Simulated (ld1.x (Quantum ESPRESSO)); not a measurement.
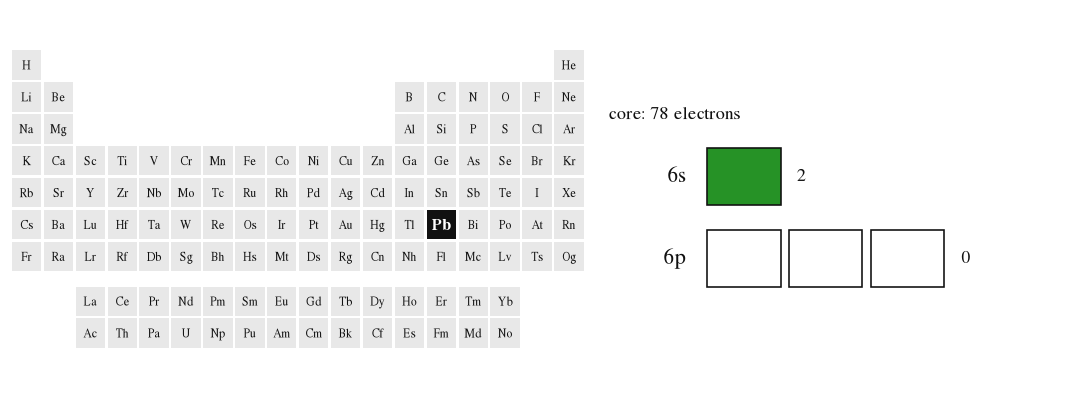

Left, the place of lead in the periodic table; right, the valence shells of the reference configuration: a box for each of the 2l + 1 orbitals, shaded by the share of the shell that is filled, with the electron count at the right.

Pb: pseudopotential generation (part 1 of 2)

- system: lead (Pb, Z = 82), core [Xe] 4f14 5d10, reference valence 6s2 6p0 (an ion of charge +2), valence charge 4.
- method: TM potential, LDA (PZ), fully relativistic, made with ld1.x (Quantum ESPRESSO) 7.5

### Input
```
 &input
   title='Pb', zed=82., rel=2, dft='PZ', iswitch=3,
   config='[Xe] 4f14 5d10 6s2 6p0 6d-2', rel_dist='average',
   nld=5, rlderiv=2.45, eminld=-4.0, emaxld=5.0, deld=0.02
 /
 &inputp
   pseudotype=2, tm=.true., lloc=0,
   nlcc=.true., new_core_ps=.true.,
   file_pseudopw='Pb.UPF', file_wfcaegen='ae.wfc', file_wfcncgen='nc.wfc', file_beta='beta', file_chi='chi'
 /
3
6P  2  1   0.00   0.00  2.25  2.25  0.0
6D  3  2  -2.00  -0.10  2.20  2.20  0.0
6S  1  0   2.00   0.00  1.60  1.60  0.0
 &test
   configts(1)='6s2 6p0'
 /
```

### Input of the test run
```
 &input
   title='Pb', zed=82., rel=2, dft='PZ', iswitch=2,
   config='[Xe] 4f14 5d10 6s2 6p0 6d-2', rel_dist='average'
 /
 &test
   file_pseudo='Pb.UPF', nconf=8,
   configts(1)='6s2 6p0',
   configts(2)='6s2 6p2',
   configts(3)='6s2 6p1',
   configts(4)='6s1 6p0',
   configts(5)='6s2 6p1.5',
   configts(6)='6s1 6p2',
   configts(7)='6s0 6p4',
   configts(8)='6s2 6p2.3'
 /
```

Run as:
```bash
ld1.x < Pb.in > Pb.out
```

### Log
```
     Program LD1 v.7.5
     --------------------------- All-electron run ----------------------------

     Pb
     dirac relativistic calculation

     atomic number is 82.00
     dft =PZ   lsd =0 sic =0 latt =0  beta=0.20 tr2=1.0E-14
     Exchange-correlation= PZ
                           (   1   1   0   0   0   0   0)
     mesh =1281 r(mesh) =  98.81810 a.u. xmin = -7.00 dx = 0.01250
     1 Ry =  13.60569312 eV, c = 137.03599908

     n l j   nl                  e(Ry)          e(Ha)          e(eV)
     Spin orbit split results
     1 0 0.5 1S 1( 2.00)     -6462.7092     -3231.3546    -87929.6379
     2 0 0.5 2S 1( 2.00)     -1156.0405      -578.0202    -15728.7320
     2 1 0.5 2P 1( 2.00)     -1110.4390      -555.2195    -15108.2928
     2 1 1.5 2P 1( 4.00)      -949.6497      -474.8248    -12920.6423
     3 0 0.5 3S 1( 2.00)      -278.3922      -139.1961     -3787.7190
     3 1 0.5 3P 1( 2.00)      -257.7906      -128.8953     -3507.4194
     3 1 1.5 3P 1( 4.00)      -221.9225      -110.9613     -3019.4101
     4 0 0.5 4S 1( 2.00)       -63.9311       -31.9655      -869.8264
     4 1 0.5 4P 1( 2.00)       -55.0209       -27.5104      -748.5975
     4 1 1.5 4P 1( 4.00)       -46.2219       -23.1109      -628.8808
     3 2 1.5 3D 1( 4.00)      -187.9832       -93.9916     -2557.6412
     3 2 2.5 3D 1( 6.00)      -180.3460       -90.1730     -2453.7322
     5 0 0.5 5S 1( 2.00)       -11.8276        -5.9138      -160.9225
     5 1 0.5 5P 1( 2.00)        -8.7759        -4.3880      -119.4024
     5 1 1.5 5P 1( 4.00)        -7.1154        -3.5577       -96.8095
     4 2 1.5 4D 1( 4.00)       -31.6903       -15.8452      -431.1687
     4 2 2.5 4D 1( 6.00)       -30.0483       -15.0241      -408.8277
     4 3 2.5 4F 1( 6.00)       -11.2141        -5.6070      -152.5755
     4 3 3.5 4F 1( 8.00)       -10.8440        -5.4220      -147.5397
     5 2 1.5 5D 1( 4.00)        -2.9135        -1.4568       -39.6406
     5 2 2.5 5D 1( 6.00)        -2.7200        -1.3600       -37.0076
     6 0 0.5 6S 1( 2.00)        -2.0479        -1.0239       -27.8630
     6 1 0.5 6P 1( 0.00)        -1.4133        -0.7067       -19.2295
     6 1 1.5 6P 1( 0.00)        -1.2414        -0.6207       -16.8896
     Averaged results
     1 0     1S 1( 2.00)     -6462.7092     -3231.3546    -87929.6379
     2 0     2S 1( 2.00)     -1156.0405      -578.0202    -15728.7320
     2 1     2P 1( 6.00)     -1003.2461      -501.6231    -13649.8591
     3 0     3S 1( 2.00)      -278.3922      -139.1961     -3787.7190
     3 1     3P 1( 6.00)      -233.8786      -116.9393     -3182.0799
     4 0     4S 1( 2.00)       -63.9311       -31.9655      -869.8264
     4 1     4P 1( 6.00)       -49.1549       -24.5774      -668.7864
     3 2     3D 1(10.00)      -183.4009       -91.7004     -2495.2958
     5 0     5S 1( 2.00)       -11.8276        -5.9138      -160.9225
     5 1     5P 1( 6.00)        -7.6689        -3.8344      -104.3405
     4 2     4D 1(10.00)       -30.7051       -15.3525      -417.7641
     4 3     4F 1(14.00)       -11.0026        -5.5013      -149.6979
     5 2     5D 1(10.00)        -2.7974        -1.3987       -38.0608
     6 0     6S 1( 2.00)        -2.0479        -1.0239       -27.8630
     6 1     6P 1( 0.00)        -1.2987        -0.6493       -17.6696

     final scf error:  6.7E-15 reached in  24 iterations

     Etot =  -41833.049127 Ry,  -20916.524563 Ha, -569167.628818 eV

     Ekin =   48700.489316 Ry,   24350.244658 Ha,  662603.912577 eV
     Encl = -105821.200034 Ry,  -52910.600017 Ha,-1439770.773568 eV
     Eh   =   16044.458328 Ry,    8022.229164 Ha,  218295.976340 eV
     Exc  =    -756.796738 Ry,    -378.398369 Ha,  -10296.744167 eV

     normalization and overlap integrals

     s(1S/1S) =  1.000000  <r> =   0.0161  <r2> =    0.0004  r(max) =   0.0099
     s(2S/2S) =  1.000000  <r> =   0.0669  <r2> =    0.0054  r(max) =   0.0575
     s(2P/2P) =  1.000000  <r> =   0.0549  <r2> =    0.0038  r(max) =   0.0426
     s(2P/2P) =  1.000000  <r> =   0.0638  <r2> =    0.0050  r(max) =   0.0495
     s(3S/3S) =  1.000000  <r> =   0.1741  <r2> =    0.0348  r(max) =   0.1622
     s(3P/3P) =  1.000000  <r> =   0.1645  <r2> =    0.0316  r(max) =   0.1504
     s(3P/3P) =  1.000000  <r> =   0.1808  <r2> =    0.0380  r(max) =   0.1663
     s(4S/4S) =  1.000000  <r> =   0.3843  <r2> =    0.1669  r(max) =   0.3609
     s(4P/4P) =  1.000000  <r> =   0.3854  <r2> =    0.1692  r(max) =   0.3609
     s(4P/4P) =  1.000000  <r> =   0.4202  <r2> =    0.2007  r(max) =   0.3939
     s(3D/3D) =  1.000000  <r> =   0.1570  <r2> =    0.0289  r(max) =   0.1295
     s(3D/3D) =  1.000000  <r> =   0.1619  <r2> =    0.0307  r(max) =   0.1328
     s(5S/5S) =  1.000000  <r> =   0.8533  <r2> =    0.8164  r(max) =   0.7932
     s(5P/5P) =  1.000000  <r> =   0.9115  <r2> =    0.9374  r(max) =   0.8235
     s(5P/5P) =  1.000000  <r> =   1.0041  <r2> =    1.1384  r(max) =   0.9101
     s(4D/4D) =  1.000000  <r> =   0.4248  <r2> =    0.2085  r(max) =   0.3842
     s(4D/4D) =  1.000000  <r> =   0.4359  <r2> =    0.2194  r(max) =   0.3939
     s(4F/4F) =  1.000000  <r> =   0.4508  <r2> =    0.2435  r(max) =   0.3476
     s(4F/4F) =  1.000000  <r> =   0.4572  <r2> =    0.2503  r(max) =   0.3520
     s(5D/5D) =  1.000000  <r> =   1.2681  <r2> =    1.8645  r(max) =   1.0574
     s(5D/5D) =  1.000000  <r> =   1.3143  <r2> =    2.0051  r(max) =   1.0841
     s(6S/6S) =  1.000000  <r> =   2.1696  <r2> =    5.2774  r(max) =   1.9266
     s(6P/6P) =  1.000000  <r> =   2.5589  <r2> =    7.3740  r(max) =   2.2384
     s(6P/6P) =  1.000000  <r> =   2.8187  <r2> =    8.9280  r(max) =   2.4739

     ------------------------ End of All-electron run ------------------------

     --------------------- Generating NC pseudopotential ---------------------

      Generating local pot.: lloc=0, matching radius rcloc =   1.6000

      Computing core charge for nlcc:

       r > 2.00 : true rho core
      Core charge pseudized with two Bessel functions
      Integrated core pseudo-charge :  13.09

     Fully relativistic calculation: |psi|^2

     Wfc 6P LC norm =  0.99991890 SC norm =  0.00008057 missing  0.00000053

     Wfc 6P LC norm =  0.99993245 SC norm =  0.00006100 missing  0.00000654

      Wfc   6P  rcut= 2.267  Using Troullier-Martins method

      Wfc   6P  rcut= 2.267  Using Troullier-Martins method

      Wfc   6D  rcut= 2.211  Using Troullier-Martins method

      Wfc   6D  rcut= 2.211  Using Troullier-Martins method

     ------------------- End of pseudopotential generation -------------------

     --------------------------- All-electron run ----------------------------

     Pb
     dirac relativistic calculation

     atomic number is 82.00
     dft =PZ   lsd =0 sic =0 latt =0  beta=0.20 tr2=1.0E-14
     Exchange-correlation= PZ
                           (   1   1   0   0   0   0   0)
     mesh =1281 r(mesh) =  98.81810 a.u. xmin = -7.00 dx = 0.01250
     1 Ry =  13.60569312 eV, c = 137.03599908

     n l j   nl                  e(Ry)          e(Ha)          e(eV)
     Spin orbit split results
     1 0 0.5 1S 1( 2.00)     -6462.7092     -3231.3546    -87929.6379
     2 0 0.5 2S 1( 2.00)     -1156.0405      -578.0202    -15728.7320
     2 1 0.5 2P 1( 2.00)     -1110.4390      -555.2195    -15108.2928
     2 1 1.5 2P 1( 4.00)      -949.6497      -474.8248    -12920.6423
     3 0 0.5 3S 1( 2.00)      -278.3922      -139.1961     -3787.7190
     3 1 0.5 3P 1( 2.00)      -257.7906      -128.8953     -3507.4194
     3 1 1.5 3P 1( 4.00)      -221.9225      -110.9613     -3019.4101
     4 0 0.5 4S 1( 2.00)       -63.9311       -31.9655      -869.8264
     4 1 0.5 4P 1( 2.00)       -55.0209       -27.5104      -748.5975
     4 1 1.5 4P 1( 4.00)       -46.2219       -23.1109      -628.8808
     3 2 1.5 3D 1( 4.00)      -187.9832       -93.9916     -2557.6412
     3 2 2.5 3D 1( 6.00)      -180.3460       -90.1730     -2453.7322
     5 0 0.5 5S 1( 2.00)       -11.8276        -5.9138      -160.9225
     5 1 0.5 5P 1( 2.00)        -8.7759        -4.3880      -119.4024
     5 1 1.5 5P 1( 4.00)        -7.1154        -3.5577       -96.8095
     4 2 1.5 4D 1( 4.00)       -31.6903       -15.8452      -431.1687
     4 2 2.5 4D 1( 6.00)       -30.0483       -15.0241      -408.8277
     4 3 2.5 4F 1( 6.00)       -11.2141        -5.6070      -152.5755
     4 3 3.5 4F 1( 8.00)       -10.8440        -5.4220      -147.5397
     5 2 1.5 5D 1( 4.00)        -2.9135        -1.4568       -39.6406
     5 2 2.5 5D 1( 6.00)        -2.7200        -1.3600       -37.0076
     6 0 0.5 6S 1( 2.00)        -2.0479        -1.0239       -27.8630
     6 1 0.5 6P 1( 0.00)        -1.4133        -0.7067       -19.2295
     6 1 1.5 6P 1( 0.00)        -1.2414        -0.6207       -16.8896
     Averaged results
     1 0     1S 1( 2.00)     -6462.7092     -3231.3546    -87929.6379
     2 0     2S 1( 2.00)     -1156.0405      -578.0202    -15728.7320
     2 1     2P 1( 6.00)     -1003.2461      -501.6231    -13649.8591
     3 0     3S 1( 2.00)      -278.3922      -139.1961     -3787.7190
     3 1     3P 1( 6.00)      -233.8786      -116.9393     -3182.0799
     4 0     4S 1( 2.00)       -63.9311       -31.9655      -869.8264
     4 1     4P 1( 6.00)       -49.1549       -24.5774      -668.7864
     3 2     3D 1(10.00)      -183.4009       -91.7004     -2495.2958
     5 0     5S 1( 2.00)       -11.8276        -5.9138      -160.9225
     5 1     5P 1( 6.00)        -7.6689        -3.8344      -104.3405
     4 2     4D 1(10.00)       -30.7051       -15.3525      -417.7641
     4 3     4F 1(14.00)       -11.0026        -5.5013      -149.6979
     5 2     5D 1(10.00)        -2.7974        -1.3987       -38.0608
     6 0     6S 1( 2.00)        -2.0479        -1.0239       -27.8630
     6 1     6P 1( 0.00)        -1.2987        -0.6493       -17.6696

     final scf error:  6.7E-15 reached in  24 iterations

     Etot =  -41833.049127 Ry,  -20916.524563 Ha, -569167.628818 eV

     Ekin =   48700.489316 Ry,   24350.244658 Ha,  662603.912577 eV
     Encl = -105821.200034 Ry,  -52910.600017 Ha,-1439770.773568 eV
     Eh   =   16044.458328 Ry,    8022.229164 Ha,  218295.976340 eV
     Exc  =    -756.796738 Ry,    -378.398369 Ha,  -10296.744167 eV

     normalization and overlap integrals

     s(1S/1S) =  1.000000  <r> =   0.0161  <r2> =    0.0004  r(max) =   0.0099
     s(2S/2S) =  1.000000  <r> =   0.0669  <r2> =    0.0054  r(max) =   0.0575
     s(2P/2P) =  1.000000  <r> =   0.0549  <r2> =    0.0038  r(max) =   0.0426
     s(2P/2P) =  1.000000  <r> =   0.0638  <r2> =    0.0050  r(max) =   0.0495
     s(3S/3S) =  1.000000  <r> =   0.1741  <r2> =    0.0348  r(max) =   0.1622
     s(3P/3P) =  1.000000  <r> =   0.1645  <r2> =    0.0316  r(max) =   0.1504
     s(3P/3P) =  1.000000  <r> =   0.1808  <r2> =    0.0380  r(max) =   0.1663
     s(4S/4S) =  1.000000  <r> =   0.3843  <r2> =    0.1669  r(max) =   0.3609
     s(4P/4P) =  1.000000  <r> =   0.3854  <r2> =    0.1692  r(max) =   0.3609
     s(4P/4P) =  1.000000  <r> =   0.4202  <r2> =    0.2007  r(max) =   0.3939
     s(3D/3D) =  1.000000  <r> =   0.1570  <r2> =    0.0289  r(max) =   0.1295
     s(3D/3D) =  1.000000  <r> =   0.1619  <r2> =    0.0307  r(max) =   0.1328
     s(5S/5S) =  1.000000  <r> =   0.8533  <r2> =    0.8164  r(max) =   0.7932
     s(5P/5P) =  1.000000  <r> =   0.9115  <r2> =    0.9374  r(max) =   0.8235
     s(5P/5P) =  1.000000  <r> =   1.0041  <r2> =    1.1384  r(max) =   0.9101
     s(4D/4D) =  1.000000  <r> =   0.4248  <r2> =    0.2085  r(max) =   0.3842
     s(4D/4D) =  1.000000  <r> =   0.4359  <r2> =    0.2194  r(max) =   0.3939
     s(4F/4F) =  1.000000  <r> =   0.4508  <r2> =    0.2435  r(max) =   0.3476
     s(4F/4F) =  1.000000  <r> =   0.4572  <r2> =    0.2503  r(max) =   0.3520
     s(5D/5D) =  1.000000  <r> =   1.2681  <r2> =    1.8645  r(max) =   1.0574
     s(5D/5D) =  1.000000  <r> =   1.3143  <r2> =    2.0051  r(max) =   1.0841
     s(6S/6S) =  1.000000  <r> =   2.1696  <r2> =    5.2774  r(max) =   1.9266
     s(6P/6P) =  1.000000  <r> =   2.5589  <r2> =    7.3740  r(max) =   2.2384
     s(6P/6P) =  1.000000  <r> =   2.8187  <r2> =    8.9280  r(max) =   2.4739

     ------------------------ End of All-electron run ------------------------

     Computing logarithmic derivative in   2.45850
     Computing logarithmic derivative in   2.45850
     Computing the partial wave expansion
       no projector for channel:   0
     R is outside the sphere for l=    1 j= 0.50
     R is outside the sphere for l=    1 j= 1.50
     R is outside the sphere for l=    2 j= 1.50
     R is outside the sphere for l=    2 j= 2.50

     ---------------------- Testing the pseudopotential ----------------------

     Pb
     dirac relativistic calculation

     atomic number is 82.00   valence charge is  4.00
     dft =PZ   lsd =0 sic =0 latt =0  beta=0.20 tr2=1.0E-14
     mesh =1281 r(mesh) =  98.81810 xmin = -7.00 dx = 0.01250

     n l  j  nl             e AE (Ry)       e PS (Ry)    De AE-PS (Ry)
     1 0 0.5 6S   1( 2.00)       -2.04789       -2.04789       -0.00000
     2 1 0.5 6P   1( 0.00)       -1.41334       -1.41334       -0.00000
     2 1 1.5 6P   1( 0.00)       -1.24136       -1.24136        0.00000

     eps = 2.9E-15  iter =  7

     Etot =  -41833.049127 Ry,  -20916.524563 Ha, -569167.628818 eV
     Etotps =   -23.152218 Ry,     -11.576109 Ha,    -315.001975 eV

     Ekin =       1.330782 Ry,       0.665391 Ha,      18.106216 eV
     Encl =      -6.850028 Ry,      -3.425014 Ha,     -93.199382 eV
     Ehrt =       1.654160 Ry,       0.827080 Ha,      22.505998 eV
     Ecxc =     -19.287132 Ry,      -9.643566 Ha,    -262.414806 eV
     (Ecc =     -17.494464 Ry,      -8.747232 Ha,    -238.024310 eV)

     ---------------------- End of pseudopotential test ----------------------
```

### Output of the test run (extracts)
```
     ---------------------- Testing the pseudopotential ----------------------

     Pb
     dirac relativistic calculation

     atomic number is 82.00   valence charge is  4.00
     dft =PZ   lsd =0 sic =0 latt =0  beta=0.20 tr2=1.0E-14
     mesh =1281 r(mesh) =  98.81810 xmin = -7.00 dx = 0.01250

     n l  j  nl             e AE (Ry)       e PS (Ry)    De AE-PS (Ry)
     1 0 0.5 6S   1( 2.00)       -2.04789       -2.04789       -0.00000
     2 1 0.5 6P   1( 0.00)       -1.41334       -1.41334       -0.00000
     2 1 1.5 6P   1( 0.00)       -1.24136       -1.24136        0.00000

     eps = 2.9E-15  iter =  7

     Etot =  -41833.049127 Ry,  -20916.524563 Ha, -569167.628819 eV
     Etotps =   -23.152218 Ry,     -11.576109 Ha,    -315.001975 eV

     Ekin =       1.330782 Ry,       0.665391 Ha,      18.106216 eV
     Encl =      -6.850028 Ry,      -3.425014 Ha,     -93.199382 eV
     Ehrt =       1.654160 Ry,       0.827080 Ha,      22.505998 eV
     Ecxc =     -19.287132 Ry,      -9.643566 Ha,    -262.414806 eV
     (Ecc =     -17.494464 Ry,      -8.747232 Ha,    -238.024310 eV)

     ---------------------- End of pseudopotential test ----------------------

     ---------------------- Testing the pseudopotential ----------------------

     Pb
     dirac relativistic calculation

     atomic number is 82.00   valence charge is  4.00
     dft =PZ   lsd =0 sic =0 latt =0  beta=0.20 tr2=1.0E-14
     mesh =1281 r(mesh) =  98.81810 xmin = -7.00 dx = 0.01250

     n l  j  nl             e AE (Ry)       e PS (Ry)    De AE-PS (Ry)
     1 0 0.5 6S   1( 2.00)       -0.90162       -0.89211       -0.00950  !
     2 1 0.5 6P   1( 0.67)       -0.35466       -0.34986       -0.00481
     2 1 1.5 6P   1( 1.33)       -0.24403       -0.24166       -0.00237

     eps = 3.6E-16  iter = 12

     Etot =  -41834.583882 Ry,  -20917.291941 Ha, -569188.510230 eV
     Etotps =   -24.680112 Ry,     -12.340056 Ha,    -335.790036 eV
     dEtot_ae =      -1.534755 Ry
     dEtot_ps =      -1.527894 Ry,   Delta E=      -0.006861 Ry

     Ekin =       2.203945 Ry,       1.101973 Ha,      29.986201 eV
     Encl =     -11.949884 Ry,      -5.974942 Ha,    -162.586448 eV
     Ehrt =       5.129902 Ry,       2.564951 Ha,      69.795873 eV
     Ecxc =     -20.243488 Ry,     -10.121744 Ha,    -275.426684 eV
     (Ecc =     -17.494464 Ry,      -8.747232 Ha,    -238.024310 eV)
     Epseu=       0.179412 Ry,       0.089706 Ha,       2.441022 eV

     ---------------------- End of pseudopotential test ----------------------

     ---------------------- Testing the pseudopotential ----------------------

     Pb
     dirac relativistic calculation

     atomic number is 82.00   valence charge is  4.00
     dft =PZ   lsd =0 sic =0 latt =0  beta=0.20 tr2=1.0E-14
     mesh =1281 r(mesh) =  98.81810 xmin = -7.00 dx = 0.01250

     n l  j  nl             e AE (Ry)       e PS (Ry)    De AE-PS (Ry)
     1 0 0.5 6S   1( 2.00)       -1.43725       -1.42889       -0.00836  !
     2 1 0.5 6P   1( 0.33)       -0.84953       -0.84411       -0.00542  !
     2 1 1.5 6P   1( 0.67)       -0.70967       -0.70588       -0.00379

     eps = 6.3E-15  iter =  7

     Etot =  -41834.072498 Ry,  -20917.036249 Ha, -569181.552491 eV
     Etotps =   -24.172793 Ry,     -12.086396 Ha,    -328.887597 eV
     dEtot_ae =      -1.023371 Ry
     dEtot_ps =      -1.020574 Ry,   Delta E=      -0.002797 Ry

     Ekin =       1.877056 Ry,       0.938528 Ha,      25.538652 eV
     Encl =      -9.610355 Ry,      -4.805177 Ha,    -130.755535 eV
     Ehrt =       3.253953 Ry,       1.626976 Ha,      44.272285 eV
     Ecxc =     -19.812042 Ry,      -9.906021 Ha,    -269.556565 eV
     (Ecc =     -17.494464 Ry,      -8.747232 Ha,    -238.024310 eV)
     Epseu=       0.118595 Ry,       0.059297 Ha,       1.613565 eV

     ---------------------- End of pseudopotential test ----------------------

     ---------------------- Testing the pseudopotential ----------------------

     Pb
     dirac relativistic calculation

     atomic number is 82.00   valence charge is  4.00
     dft =PZ   lsd =0 sic =0 latt =0  beta=0.20 tr2=1.0E-14
     mesh =1281 r(mesh) =  98.81810 xmin = -7.00 dx = 0.01250

     n l  j  nl             e AE (Ry)       e PS (Ry)    De AE-PS (Ry)
     1 0 0.5 6S   1( 1.00)       -2.78994       -2.82052        0.03057  !
     2 1 0.5 6P   1( 0.00)       -2.09737       -2.11968        0.02231  !
     2 1 1.5 6P   1( 0.00)       -1.88670       -1.90550        0.01880  !

     eps = 5.8E-18  iter =  7

     Etot =  -41830.633165 Ry,  -20915.316583 Ha, -569134.757984 eV
     Etotps =   -20.722316 Ry,     -10.361158 Ha,    -281.941467 eV
     dEtot_ae =       2.415962 Ry
     dEtot_ps =       2.429903 Ry,   Delta E=      -0.013941 Ry

     Ekin =       0.736585 Ry,       0.368293 Ha,      10.021752 eV
     Encl =      -3.463394 Ry,      -1.731697 Ha,     -47.121873 eV
     Ehrt =       0.432801 Ry,       0.216400 Ha,       5.888555 eV
     Ecxc =     -18.428308 Ry,      -9.214154 Ha,    -250.729901 eV
     (Ecc =     -17.494464 Ry,      -8.747232 Ha,    -238.024310 eV)

     ---------------------- End of pseudopotential test ----------------------
```

(Continued in part 2.) Outcome of the run: generated, with a ghost state.

Cost: the run behind this took 1.9 s (wall time) on one thread (processor not recorded).
